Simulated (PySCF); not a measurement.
**Run report: C₆H₈NOS (charge −1), NMR shielding calculation**

System: C₆H₈NOS, charge −1, SMILES CN(C)c1csc([O-])c1.
Method: GIAO PBE0/pcSseg-1 NMR shielding, non-relativistic, gas phase (PySCF 2.14.0).

The geometry comes from this level: GFN2-xTB. Figures and captions count atoms from 1; the log counts them from 0 in places.

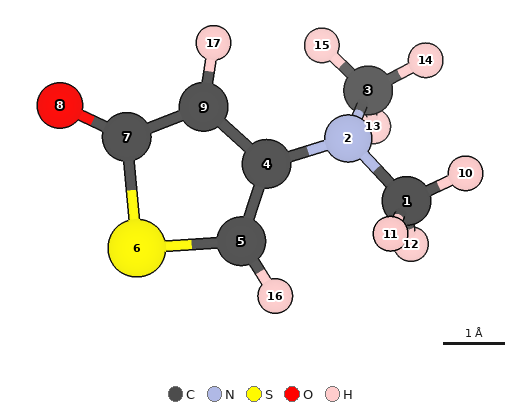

Figure 1. The structure (ball-and-stick view, seen at a tilt; atoms are numbered from 1 in the order of the input). Bond lengths as drawn: C–C 1.36 to 1.42 Å, C–H 1.07 to 1.10 Å, C–N 1.43 to 1.45 Å, C–O 1.23 Å and C–S 1.75 to 1.86 Å.

**Input file**
```
{"job": {"kind": "nmr", "xc": "PBE0", "basis": "pcSseg-1"}, "charge": -1, "multiplicity": 1}
C     -1.782486    -0.846640    -0.487092
N     -0.890704     0.243738    -0.185897
C     -1.268388     0.921211     1.033393
C      0.497667    -0.069011    -0.259051
C      1.015054    -1.316259    -0.397614
S      2.756578    -1.289011    -0.518438
C      2.785640     0.563767    -0.340837
O      3.855008     1.171850    -0.348075
C      1.471497     0.957401    -0.223280
H     -2.799217    -0.453471    -0.584940
H     -1.486825    -1.296833    -1.433174
H     -1.792178    -1.632932     0.288009
H     -1.296895     0.244684     1.906182
H     -2.263509     1.360601     0.910090
H     -0.553973     1.714034     1.238643
H      0.519719    -2.265609    -0.468583
H      1.226014     2.004511    -0.139245
```

The first line tells a small driver script what to run in PySCF; the rest is the geometry in Å.

Launch command:
```bash
OMP_NUM_THREADS=1 python <driver script> task.json out
```

**Output**
```
coarse grid: 15248 points
cycle   1  E = -760.7879936249  dE =  1.536e+00  |g| = 8.635e-01  |ddm| = 4.024e+00
cycle   2  E = -760.2797646830  dE =  5.082e-01  |g| = 1.772e+00  |ddm| = 4.012e+00
cycle   3  E = -760.9281710316  dE = -6.484e-01  |g| = 3.156e-01  |ddm| = 3.307e+00
cycle   4  E = -760.9516835091  dE = -2.351e-02  |g| = 1.035e-01  |ddm| = 5.052e-01
cycle   5  E = -760.9537911402  dE = -2.108e-03  |g| = 4.709e-02  |ddm| = 1.516e-01
cycle   6  E = -760.9543543566  dE = -5.632e-04  |g| = 1.009e-02  |ddm| = 6.500e-02
cycle   7  E = -760.9543793628  dE = -2.501e-05  |g| = 4.413e-03  |ddm| = 1.896e-02
cycle   8  E = -760.9543841503  dE = -4.788e-06  |g| = 9.658e-04  |ddm| = 5.830e-03
final grid: 144176 points
cycle   9  E = -761.0201465910  dE = -4.450e-05  |g| = 1.294e-02  |ddm| = 4.658e-02
cycle  10  E = -761.0200722436  dE =  7.435e-05  |g| = 2.271e-02  |ddm| = 3.760e-02
cycle  11  E = -761.0201808983  dE = -1.087e-04  |g| = 3.407e-03  |ddm| = 2.872e-02
cycle  12  E = -761.0201834064  dE = -2.508e-06  |g| = 4.171e-04  |ddm| = 4.258e-03
cycle  13  E = -761.0201834424  dE = -3.603e-08  |g| = 2.477e-04  |ddm| = 9.421e-04
cycle  14  E = -761.0201834580  dE = -1.565e-08  |g| = 6.824e-05  |ddm| = 3.568e-04
cycle  15  E = -761.0201834591  dE = -1.018e-09  |g| = 2.738e-05  |ddm| = 1.024e-04
cycle  16  E = -761.0201834592  dE = -1.783e-10  |g| = 4.676e-06  |ddm| = 3.289e-05
```

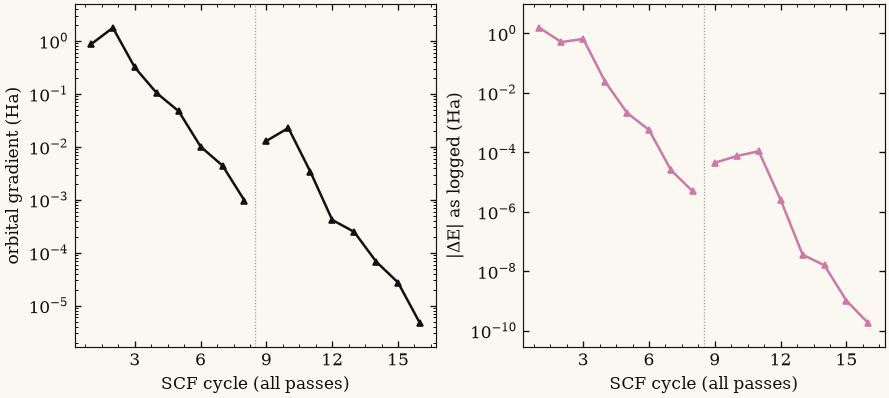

Figure 2. Convergence of the self-consistent field: orbital gradient and size of the energy change against the SCF cycle. The dotted line marks the change from a coarse to the final integration grid. The first 8 cycles use a coarse grid, the final grid takes over at cycle 9, and the field converges after 16 cycles in all.

```
converged SCF energy = -761.0201834592

GIAO shielding tensors (ppm)
atom      isotropic    diamagn.    paramagn.     s11        s22        s33       span
  0 C      143.361     246.662    -103.301    117.279    128.464    184.340     67.061
  1 N      208.221     324.370    -116.149    158.346    211.981    254.336     95.990
  2 C      138.235     246.521    -108.287    113.021    118.464    183.219     70.198
  3 C       34.011     251.278    -217.267    -42.088     30.953    113.168    155.256
  4 C      111.451     254.873    -143.422     50.266    131.907    152.181    101.914
  5 S      355.171    1056.011    -700.840    140.948    428.423    496.140    355.192
  6 C        2.350     250.242    -247.892    -66.779     34.599     39.229    106.008
  7 O        1.872     393.949    -392.077   -225.670    -32.338    263.625    489.294
  8 C      107.116     248.839    -141.723     68.865    116.209    136.274     67.410
  9 H       29.638      30.242      -0.605     25.249     27.502     36.162     10.912
 10 H       28.816      30.759      -1.943     24.723     27.133     34.594      9.871
 11 H       29.541      30.801      -1.261     25.607     28.333     34.682      9.074
 12 H       29.951      30.417      -0.465     26.773     27.422     35.659      8.886
 13 H       29.530      30.571      -1.041     25.671     26.682     36.238     10.567
 14 H       28.219      31.146      -2.927     22.542     28.717     33.397     10.855
 15 H       28.046      33.790      -5.744     23.168     29.300     31.668      8.500
 16 H       27.588      32.557      -4.969     24.186     28.316     30.262      6.076
```

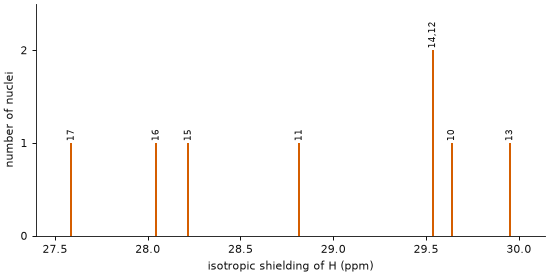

Figure 3. Isotropic shieldings of the hydrogen nuclei in this fixed geometry, labelled by atom number; shielding grows to the right, so chemical shift grows to the left. The least shielded is H17 (27.6 ppm), the most shielded H13 (30.0 ppm).

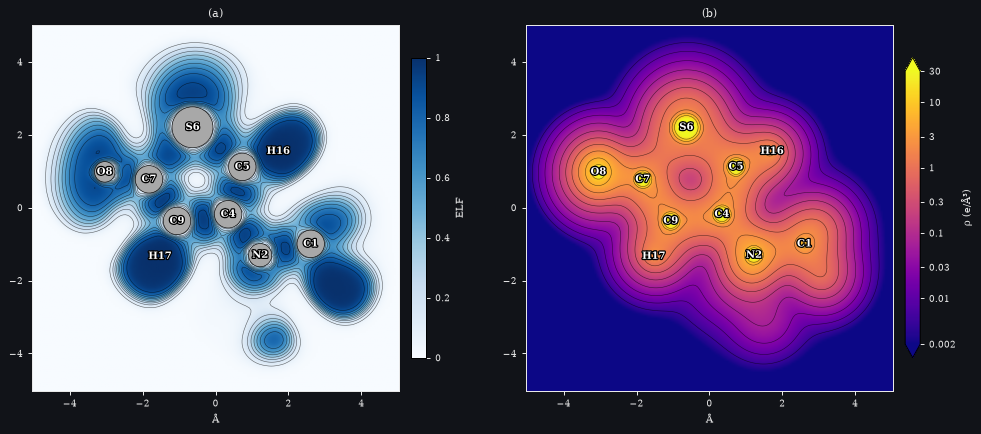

Figure 4. (a) electron localisation function; (b) total electron density on the plane of atoms C4, C5 and H16. Grey discs, where drawn, cover atomic cores. The section cuts through C, N, S, O and H sites. C–O (1.23 Å): ρ is about 3.1 e/Å³ halfway; the ELF peaks at about 0.85 between the atoms; a multiple bond by its length, whose ELF region spreads away from the axis. C–S (1.75 Å): ρ is about 1.4 e/Å³ halfway; the ELF peaks at about 0.90 between the atoms (localised, shared-pair bonding).

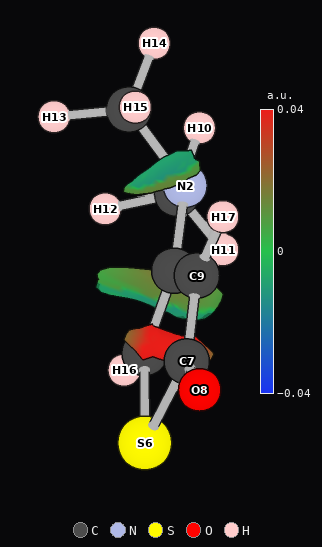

Figure 5. Non-covalent interaction (NCI) plot: the surface where the reduced density gradient is 0.6, for densities under 0.05 a.u., coloured by sign(λ₂)ρ; seen at an oblique angle.

**Results in brief**

| quantity | value |
| --- | --- |
| outcome | converged |
| total energy | −761.020183 hartree |
| HOMO | −0.11 eV |
| LUMO | 4.55 eV |
| isotropic shielding, C | 2.3 to 143.4 ppm |
| isotropic shielding, N | 208.2 ppm |
| isotropic shielding, S | 355.2 ppm |
| isotropic shielding, O | 1.9 ppm |
| isotropic shielding, H | 27.6 to 30.0 ppm |
| hardware | 1 CPU thread, shared host |
| wall time | 49 s |
| peak memory | 0.89 GiB |

Hardware used: one thread of Intel Xeon Platinum 8488C. The machine was shared with other jobs.
